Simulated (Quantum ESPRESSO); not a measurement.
# Ca3OsC3: projected density-of-states run (part 1 of 2)

System: Ca3OsC3 (7 atoms in the cell).
Method: Kohn-Sham DFT of a periodic cell, PW86PBE, PseudoDojo 0.4 SR PBE stringent, no spin polarisation (Quantum ESPRESSO 7.5).

The structure was made by swapping elements on the sites of another compound; it need not be a known phase.

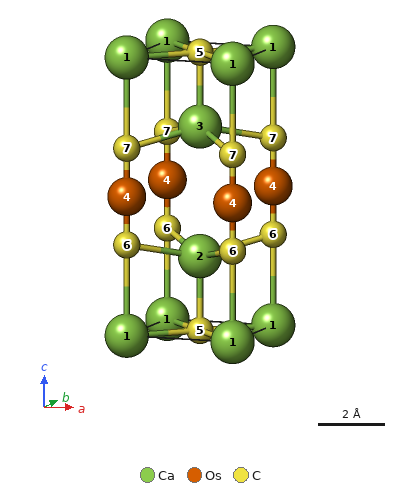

Fig. 1: The structure (ball-and-stick view of the cell of the calculation, seen slightly off an axis; atoms are numbered from 1 in the order of the input). An atom can appear more than once, as a periodic image.

Input file
```
&CONTROL
  calculation = 'scf'
  prefix = 'pwscf'
  outdir = './tmp'
  pseudo_dir = './pseudo'
  tprnfor = .true.
  tstress = .true.
  disk_io = 'low'
/
&SYSTEM
  ibrav = 0
  nat = 7
  ntyp = 3
  ecutwfc = 82
  nbnd = 39
  input_dft = 'pw86pbe'
  occupations = 'smearing'
  smearing = 'gaussian'
  degauss = 0.01469973
/
&ELECTRONS
  conv_thr = 1.4d-09
  electron_maxstep = 120
  mixing_beta = 0.5
/
ATOMIC_SPECIES
Ca    40.0780 Ca.upf
Os   190.2300 Os.upf
C     12.0110 C.upf
CELL_PARAMETERS bohr
   6.5426429912    0.0000000000    0.0000000000
   0.0000000000    6.6278813368    0.0000000000
   0.0000000000    0.0000000000   16.2873373842
ATOMIC_POSITIONS bohr
Ca     0.0000000000    0.0000000000    0.0000000000
Ca     3.2713214956    3.3139406684    4.3487189187
Ca     3.2713214956    3.3139406684   11.9386184655
Os     0.0000000000    0.0000000000    8.1436686921
C      3.2713214956    3.3139406684    0.0000000000
C      0.0000000000    0.0000000000    5.3145581885
C      0.0000000000    0.0000000000   10.9727791957
K_POINTS automatic
7 7 3 0 0 0
```

File nscf.in
```
&CONTROL
  calculation = 'nscf'
  prefix = 'pwscf'
  outdir = './tmp'
  pseudo_dir = './pseudo'
  disk_io = 'low'
/
&SYSTEM
  ibrav = 0
  nat = 7
  ntyp = 3
  ecutwfc = 82
  nbnd = 39
  input_dft = 'pw86pbe'
  occupations = 'tetrahedra_opt'
/
&ELECTRONS
  conv_thr = 1d-08
  electron_maxstep = 120
  mixing_beta = 0.5
/
ATOMIC_SPECIES
Ca    40.0780 Ca.upf
Os   190.2300 Os.upf
C     12.0110 C.upf
CELL_PARAMETERS bohr
   6.5426429912    0.0000000000    0.0000000000
   0.0000000000    6.6278813368    0.0000000000
   0.0000000000    0.0000000000   16.2873373842
ATOMIC_POSITIONS bohr
Ca     0.0000000000    0.0000000000    0.0000000000
Ca     3.2713214956    3.3139406684    4.3487189187
Ca     3.2713214956    3.3139406684   11.9386184655
Os     0.0000000000    0.0000000000    8.1436686921
C      3.2713214956    3.3139406684    0.0000000000
C      0.0000000000    0.0000000000    5.3145581885
C      0.0000000000    0.0000000000   10.9727791957
K_POINTS automatic
11 11 5 0 0 0
```

File projwfc.in
```
&PROJWFC
  prefix = 'pwscf'
  outdir = './tmp'
  filpdos = 'p'
  Emin = -4
  Emax = 21
  DeltaE = 0.05
/
```

Run as:
```bash
OMP_NUM_THREADS=1 pw.x -in pw.in > pw.out
OMP_NUM_THREADS=1 pw.x -in nscf.in > nscf.out
OMP_NUM_THREADS=1 projwfc.x -in projwfc.in > projwfc.out
```

The program's output
```
This program is part of the open-source Quantum ESPRESSO suite
     for quantum simulation of materials; please cite
         "P. Giannozzi et al., J. Phys.:Condens. Matter 21 395502 (2009);
         "P. Giannozzi et al., J. Phys.:Condens. Matter 29 465901 (2017);
         "P. Giannozzi et al., J. Chem. Phys. 152 154105 (2020);
          URL
     in publications or presentations arising from this work. More details at

     IMPORTANT: XC functional enforced from input :
     Exchange-correlation= PW86PBE
                           (   1   4  21   4   0   0   0)
     Any further DFT definition will be discarded
     Please, verify this is what you really want

     Message from routine setup:
     using ibrav=0 with symmetry is DISCOURAGED, use correct ibrav instead

     G-vector sticks info
     --------------------
     sticks:   dense  smooth     PW     G-vecs:    dense   smooth      PW
     Sum        1127    1127    321                70807    70807   10679

     Using Slab Decomposition

     bravais-lattice index     =            0
     lattice parameter (alat)  =       6.5426  a.u.
     unit-cell volume          =     706.2818 (a.u.)^3
     number of atoms/cell      =            7
     number of atomic types    =            3
     number of electrons       =        58.00
     number of Kohn-Sham states=           39
     kinetic-energy cutoff     =      82.0000  Ry
     charge density cutoff     =     328.0000  Ry
     scf convergence threshold =      1.4E-09
     mixing beta               =       0.5000
     number of iterations used =            8  plain     mixing
     Exchange-correlation= PW86PBE
                           (   1   4  21   4   0   0   0)

     celldm(1)=   6.542643  celldm(2)=   0.000000  celldm(3)=   0.000000
     celldm(4)=   0.000000  celldm(5)=   0.000000  celldm(6)=   0.000000

     crystal axes: (cart. coord. in units of alat)
               a(1) = (   1.000000   0.000000   0.000000 )
               a(2) = (   0.000000   1.013028   0.000000 )
               a(3) = (   0.000000   0.000000   2.489413 )

     reciprocal axes: (cart. coord. in units 2 pi/alat)
               b(1) = (  1.000000  0.000000  0.000000 )
               b(2) = (  0.000000  0.987139  0.000000 )
               b(3) = (  0.000000  0.000000  0.401701 )

     PseudoPot. # 1 for Ca read from file:
     Ca.upf
     Pseudo is Norm-conserving + core correction, Zval = 10.0
     Generated using ONCVPSP code by D. R. Hamann
     Using radial grid of 1766 points,  6 beta functions with:
                l(1) =   0
                l(2) =   0
                l(3) =   1
                l(4) =   1
                l(5) =   2
                l(6) =   2

     PseudoPot. # 2 for Os read from file:
     Os.upf
     Pseudo is Norm-conserving + core correction, Zval = 16.0
     Generated using ONCVPSP code by D. R. Hamann
     Using radial grid of 1344 points,  8 beta functions with:
                l(1) =   0
                l(2) =   0
                l(3) =   1
                l(4) =   1
                l(5) =   2
                l(6) =   2
                l(7) =   3
                l(8) =   3

     PseudoPot. # 3 for C  read from file:
     C.upf
     Pseudo is Norm-conserving + core correction, Zval =  4.0
     Generated using ONCVPSP code by D. R. Hamann
     Using radial grid of 1248 points,  4 beta functions with:
                l(1) =   0
                l(2) =   0
                l(3) =   1
                l(4) =   1

     atomic species   valence    mass     pseudopotential
     Ca               10.00    40.07800     Ca( 1.00)
     Os               16.00   190.23000     Os( 1.00)
     C                 4.00    12.01100     C ( 1.00)

      8 Sym. Ops., with inversion, found

   Cartesian axes

     site n.     atom                  positions (alat units)
         1        Ca     tau(   1) = (   0.0000000   0.0000000   0.0000000  )
         2        Ca     tau(   2) = (   0.5000000   0.5065141   0.6646731  )
         3        Ca     tau(   3) = (   0.5000000   0.5065141   1.8247394  )
         4        Os     tau(   4) = (   0.0000000   0.0000000   1.2447063  )
         5        C      tau(   5) = (   0.5000000   0.5065141   0.0000000  )
         6        C      tau(   6) = (   0.0000000   0.0000000   0.8122953  )
         7        C      tau(   7) = (   0.0000000   0.0000000   1.6771172  )

     number of k points=    32  Gaussian smearing, width (Ry)=  0.0147
                       cart. coord. in units 2pi/alat
        k(    1) = (   0.0000000   0.0000000   0.0000000), wk =   0.0136054
        k(    2) = (   0.0000000   0.0000000   0.1339004), wk =   0.0272109
        k(    3) = (   0.0000000   0.1410199   0.0000000), wk =   0.0272109
        k(    4) = (   0.0000000   0.1410199   0.1339004), wk =   0.0544218
        k(    5) = (   0.0000000   0.2820398   0.0000000), wk =   0.0272109
        k(    6) = (   0.0000000   0.2820398   0.1339004), wk =   0.0544218
        k(    7) = (   0.0000000   0.4230598   0.0000000), wk =   0.0272109
        k(    8) = (   0.0000000   0.4230598   0.1339004), wk =   0.0544218
        k(    9) = (   0.1428571   0.0000000   0.0000000), wk =   0.0272109
        k(   10) = (   0.1428571   0.0000000   0.1339004), wk =   0.0544218
        k(   11) = (   0.1428571   0.1410199   0.0000000), wk =   0.0544218
        k(   12) = (   0.1428571   0.1410199   0.1339004), wk =   0.1088435
        k(   13) = (   0.1428571   0.2820398   0.0000000), wk =   0.0544218
        k(   14) = (   0.1428571   0.2820398   0.1339004), wk =   0.1088435
        k(   15) = (   0.1428571   0.4230598   0.0000000), wk =   0.0544218
        k(   16) = (   0.1428571   0.4230598   0.1339004), wk =   0.1088435
        k(   17) = (   0.2857143   0.0000000   0.0000000), wk =   0.0272109
        k(   18) = (   0.2857143   0.0000000   0.1339004), wk =   0.0544218
        k(   19) = (   0.2857143   0.1410199   0.0000000), wk =   0.0544218
        k(   20) = (   0.2857143   0.1410199   0.1339004), wk =   0.1088435
        k(   21) = (   0.2857143   0.2820398   0.0000000), wk =   0.0544218
        k(   22) = (   0.2857143   0.2820398   0.1339004), wk =   0.1088435
        k(   23) = (   0.2857143   0.4230598   0.0000000), wk =   0.0544218
        k(   24) = (   0.2857143   0.4230598   0.1339004), wk =   0.1088435
        k(   25) = (   0.4285714   0.0000000   0.0000000), wk =   0.0272109
        k(   26) = (   0.4285714   0.0000000   0.1339004), wk =   0.0544218
        k(   27) = (   0.4285714   0.1410199   0.0000000), wk =   0.0544218
        k(   28) = (   0.4285714   0.1410199   0.1339004), wk =   0.1088435
        k(   29) = (   0.4285714   0.2820398   0.0000000), wk =   0.0544218
        k(   30) = (   0.4285714   0.2820398   0.1339004), wk =   0.1088435
        k(   31) = (   0.4285714   0.4230598   0.0000000), wk =   0.0544218
        k(   32) = (   0.4285714   0.4230598   0.1339004), wk =   0.1088435

     Dense  grid:    70807 G-vectors     FFT dimensions: (  40,  40,  96)

     Initial potential from superposition of free atoms

     starting charge      57.9848, renormalised to      58.0000
     Starting wfcs are   37 randomized atomic wfcs +    2 random wfcs

     Self-consistent Calculation

     iteration #  1     ecut=    82.00 Ry     beta= 0.50
     Davidson diagonalization with overlap
     ethr =  1.00E-02,  avg # of iterations =  8.4

     total energy              =    -468.11514716 Ry
     estimated scf accuracy    <       3.70924081 Ry

     iteration #  2     ecut=    82.00 Ry     beta= 0.50
     Davidson diagonalization with overlap
     ethr =  6.40E-03,  avg # of iterations =  4.8

     total energy              =    -467.23828669 Ry
     estimated scf accuracy    <      35.04564811 Ry

     iteration #  3     ecut=    82.00 Ry     beta= 0.50
     Davidson diagonalization with overlap
     ethr =  6.40E-03,  avg # of iterations =  5.2

     total energy              =    -469.97726278 Ry
     estimated scf accuracy    <       0.58353853 Ry

     iteration #  4     ecut=    82.00 Ry     beta= 0.50
     Davidson diagonalization with overlap
     ethr =  1.01E-03,  avg # of iterations =  3.0

     total energy              =    -470.05311949 Ry
     estimated scf accuracy    <       0.27151550 Ry

     iteration #  5     ecut=    82.00 Ry     beta= 0.50
     Davidson diagonalization with overlap
     ethr =  4.68E-04,  avg # of iterations =  3.3

     total energy              =    -470.08357454 Ry
     estimated scf accuracy    <       0.02523242 Ry

     iteration #  6     ecut=    82.00 Ry     beta= 0.50
     Davidson diagonalization with overlap
     c_bands:  1 eigenvalues not converged
     c_bands:  1 eigenvalues not converged
     c_bands:  1 eigenvalues not converged
     c_bands:  1 eigenvalues not converged
     c_bands:  1 eigenvalues not converged
     c_bands:  1 eigenvalues not converged
     c_bands:  1 eigenvalues not converged
     c_bands:  1 eigenvalues not converged
     c_bands:  1 eigenvalues not converged
     ethr =  4.35E-05,  avg # of iterations = 13.9

     total energy              =    -470.08864167 Ry
     estimated scf accuracy    <       0.01028528 Ry

     iteration #  7     ecut=    82.00 Ry     beta= 0.50
     Davidson diagonalization with overlap
     c_bands:  1 eigenvalues not converged
     ethr =  1.77E-05,  avg # of iterations =  5.4

     total energy              =    -470.08974124 Ry
     estimated scf accuracy    <       0.00241954 Ry

     iteration #  8     ecut=    82.00 Ry     beta= 0.50
     Davidson diagonalization with overlap
     ethr =  4.17E-06,  avg # of iterations =  8.5

     total energy              =    -470.09017377 Ry
     estimated scf accuracy    <       0.00031645 Ry

     iteration #  9     ecut=    82.00 Ry     beta= 0.50
     Davidson diagonalization with overlap
     ethr =  5.46E-07,  avg # of iterations =  3.2

     total energy              =    -470.09017832 Ry
     estimated scf accuracy    <       0.00009904 Ry

     iteration # 10     ecut=    82.00 Ry     beta= 0.50
     Davidson diagonalization with overlap
     ethr =  1.71E-07,  avg # of iterations =  2.9

     total energy              =    -470.09019259 Ry
     estimated scf accuracy    <       0.00000457 Ry

     iteration # 11     ecut=    82.00 Ry     beta= 0.50
     Davidson diagonalization with overlap
     ethr =  7.89E-09,  avg # of iterations =  4.9

     total energy              =    -470.09019444 Ry
     estimated scf accuracy    <       0.00000057 Ry

     iteration # 12     ecut=    82.00 Ry     beta= 0.50
     Davidson diagonalization with overlap
     ethr =  9.85E-10,  avg # of iterations =  3.8

     total energy              =    -470.09019448 Ry
     estimated scf accuracy    <       0.00000034 Ry

     iteration # 13     ecut=    82.00 Ry     beta= 0.50
     Davidson diagonalization with overlap
     ethr =  5.79E-10,  avg # of iterations =  2.0

     total energy              =    -470.09019453 Ry
     estimated scf accuracy    <       0.00000001 Ry

     iteration # 14     ecut=    82.00 Ry     beta= 0.50
     Davidson diagonalization with overlap
     ethr =  2.22E-11,  avg # of iterations =  4.8

     total energy              =    -470.09019453 Ry
     estimated scf accuracy    <          6.0E-09 Ry

     iteration # 15     ecut=    82.00 Ry     beta= 0.50
     Davidson diagonalization with overlap
     ethr =  1.03E-11,  avg # of iterations =  3.8

     End of self-consistent calculation

          k = 0.0000 0.0000 0.0000 (  8891 PWs)   bands (ev):

   -75.2651 -37.1070 -34.0138 -34.0091 -28.0997 -28.0889 -27.7382  -9.3154
    -9.2300  -9.1660  -9.1563  -9.1503  -9.1418  -8.9032  -8.6427  -8.6294
    -2.4691   2.3995   2.6417   5.0450   5.1489   5.1990   7.9919   8.7641
    10.3368  10.4308  10.6169  10.9244  12.4258  12.5077  12.7296  13.3463
    13.7146  15.5051  15.5498  15.6305  16.4512  17.4501  17.5077

          k = 0.0000 0.0000 0.1339 (  8893 PWs)   bands (ev):

   -75.2651 -37.1070 -34.0138 -34.0091 -28.0974 -28.0912 -27.7381  -9.3406
    -9.1870  -9.1686  -9.1586  -9.1477  -9.1394  -8.9221  -8.6428  -8.6295
    -2.4551   2.1359   2.9034   5.0151   5.1493   5.1994   8.1289   8.7658
    10.3282  10.4220  10.7541  10.9245  12.1020  12.4318  12.5136  13.0922
    14.1718  15.3075  15.5321  15.6597  17.1236  17.1537  17.2249

          k = 0.0000 0.1410 0.0000 (  8879 PWs)   bands (ev):

   -75.2650 -37.1065 -34.0195 -34.0086 -28.0937 -28.0847 -27.7351  -9.3256
    -9.2704  -9.2044  -9.1948  -9.1459  -9.1330  -8.8980  -8.6869  -8.6243
    -2.4023   2.5490   2.8290   5.0038   5.1641   5.1965   8.1468   8.7331
    10.2013  10.2605  10.5818  10.7569  11.5240  12.1669  12.6353  13.7297
    14.1000  15.3407  15.5562  15.8476  16.1508  16.8336  16.9601

          k = 0.0000 0.1410 0.1339 (  8874 PWs)   bands (ev):

   -75.2650 -37.1065 -34.0195 -34.0086 -28.0918 -28.0866 -27.7351  -9.3361
    -9.2480  -9.2160  -9.1883  -9.1472  -9.1317  -8.9088  -8.6837  -8.6243
    -2.3910   2.3160   3.0580   5.0042   5.1647   5.1771   8.2924   8.7313
    10.1596  10.2496  10.7452  10.7586  11.3230  12.1636  12.2617  13.6366
    14.3496  15.5381  15.5931  15.6995  16.2348  16.3620  17.3046

          k = 0.0000 0.2820 0.0000 (  8873 PWs)   bands (ev):

   -75.2647 -37.1054 -34.0321 -34.0077 -28.0801 -28.0752 -27.7282  -9.4315
    -9.3920  -9.2757  -9.1846  -9.1223  -9.1132  -8.9103  -8.7613  -8.6130
    -2.2582   2.9299   3.2971   4.6463   5.0843   5.5954   8.3612   8.3798
     9.9114  10.2647  10.4167  10.4898  10.5641  11.5537  12.3927  13.4884
    14.7650  14.8982  15.5322  16.2295  16.7697  16.8670  17.0367

          k = 0.0000 0.2820 0.1339 (  8868 PWs)   bands (ev):

   -75.2647 -37.1054 -34.0321 -34.0077 -28.0790 -28.0763 -27.7282  -9.4468
    -9.3657  -9.2627  -9.2120  -9.1214  -9.1141  -8.9148  -8.7536  -8.6130
    -2.2516   2.7683   3.4397   4.6542   5.0856   5.6115   8.3176   8.5591
     9.8947  10.0613  10.4246  10.4390  10.7081  11.5370  12.2179  13.6033
    14.4022  15.1687  15.9181  16.2745  16.3928  16.8918  17.1724

          k = 0.0000 0.4231 0.0000 (  8853 PWs)   bands (ev):

   -75.2645 -37.1045 -34.0423 -34.0069 -28.0692 -28.0676 -27.7227  -9.5362
    -9.4938  -9.3435  -9.1326  -9.1031  -9.0973  -8.9414  -8.7977  -8.6041
    -2.1481   3.3563   3.7473   4.2514   5.0193   6.0437   7.7749   8.3514
     9.6406   9.6572  10.1730  10.4039  11.1539  11.6308  12.1727  13.2062
    13.5577  14.6642  16.5037  16.8030  17.0004  17.0125  17.4413

          k = 0.0000 0.4231 0.1339 (  8842 PWs)   bands (ev):

   -75.2645 -37.1045 -34.0423 -34.0069 -28.0688 -28.0680 -27.7227  -9.5661
    -9.4593  -9.3306  -9.1545  -9.1017  -9.0986  -8.9451  -8.7897  -8.6041
    -2.1440   3.2659   3.7511   4.3103   5.0213   6.1439   7.6546   8.5853
     9.2980   9.6354  10.1876  10.6105  11.1291  11.5882  12.2088  13.1662
    13.4961  14.8919  16.3414  16.6385  16.9468  17.4005  17.5086

          k = 0.1429 0.0000 0.0000 (  8883 PWs)   bands (ev):

   -75.2649 -37.1064 -34.0157 -34.0133 -28.0930 -28.0840 -27.7345  -9.3236
    -9.2667  -9.2025  -9.1930  -9.1544  -9.1405  -8.8974  -8.6794  -8.6369
    -2.4005   2.5515   2.8332   5.0434   5.1131   5.2019   8.1593   8.7427
    10.1629  10.2749  10.5888  10.7374  11.5622  12.0783  12.6477  13.7597
    14.1394  15.2287  15.6120  15.8896  16.1556  16.7770  16.9763

          k = 0.1429 0.0000 0.1339 (  8891 PWs)   bands (ev):

   -75.2649 -37.1064 -34.0157 -34.0133 -28.0911 -28.0859 -27.7344  -9.3344
    -9.2441  -9.2134  -9.1869  -9.1559  -9.1389  -8.9084  -8.6764  -8.6370
    -2.3892   2.3193   3.0617   5.0433   5.1138   5.1826   8.3046   8.7425
    10.1522  10.2269  10.7393  10.7560  11.3644  12.0743  12.2614  13.6741
    14.3915  15.4835  15.6044  15.7531  16.1593  16.3529  17.3114

          k = 0.1429 0.1410 0.0000 (  8886 PWs)   bands (ev):

   -75.2648 -37.1059 -34.0189 -34.0152 -28.0874 -28.0798 -27.7311  -9.3229
    -9.2674  -9.2140  -9.2039  -9.1953  -9.1806  -8.8951  -8.6816  -8.6725
    -2.3517   2.6798   2.9872   4.9607   5.0264   5.3456   8.2945   8.7559
     9.8087  10.4196  10.5402  10.5826  11.3048  11.5945  12.6238  13.7775
    14.7473  14.7926  15.6061  16.0073  16.3367  17.0002  17.4231

          k = 0.1429 0.1410 0.1339 (  8878 PWs)   bands (ev):

   -75.2648 -37.1059 -34.0189 -34.0152 -28.0857 -28.0814 -27.7311  -9.3302
    -9.2446  -9.2169  -9.2039  -9.1929  -9.1923  -8.9028  -8.6813  -8.6692
    -2.3421   2.4728   3.1851   4.9622   5.0269   5.3388   8.4463   8.7555
     9.7612  10.4109  10.5216  10.7517  11.0646  11.5757  12.3396  13.9710
    14.5152  15.0066  15.7737  16.0073  16.1765  17.2450  17.4566
```

The Quantum ESPRESSO run behind this (7 atoms in its input) took 9.6 min of wall time on one thread of AMD EPYC 9R14 (Zen 4). The host was shared, so the time is rough.
